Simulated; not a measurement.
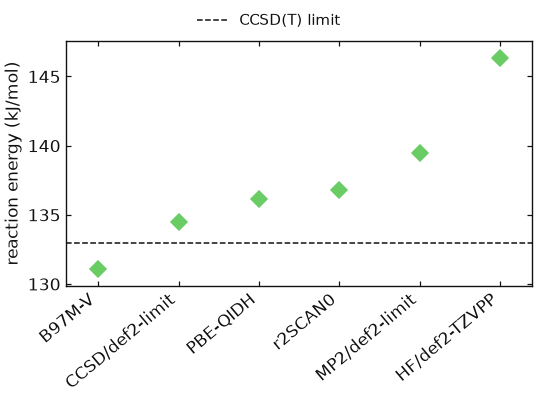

Electronic reaction energy of CH₆BNS (CNBS) + CH₆Si (C[SiH3]) → CH₇BSSi (C[SiH2]BS) + CH₅N (CN) (SMILES in brackets) at several levels (functionals in def2-TZVPP unless a basis is named), isolated molecules at PBE0-D4 triple-zeta geometries, minima by their frequencies, no zero-point or thermal terms. The line is frozen-core CCSD(T) at the basis limit (MP2 extrapolated from triple and quadruple zeta, plus CCSD(T) less MP2 in a smaller set). PBE-QIDH holds a correlation term that converges slowly with the basis, so part of the distance to the limit is basis error. No dispersion term is added to PBE-QIDH and r2SCAN0.

Question: What range do the values span, the line included?

Answer: From 131.1 kJ/mol (B97M-V) to 146.4 kJ/mol (HF/def2-TZVPP).

Question: What do zero-point energy and temperature add?

Answer: Zero-point change 4.0 kJ/mol; at 298.15 K and 1 bar the CCSD(T) limit plus thermal terms gives an enthalpy of reaction of 138.0 and a free energy of 131.9 kJ/mol (harmonic PBE0-D4 modes, ideal gas).

Caveats: one conformer of each flexible molecule.
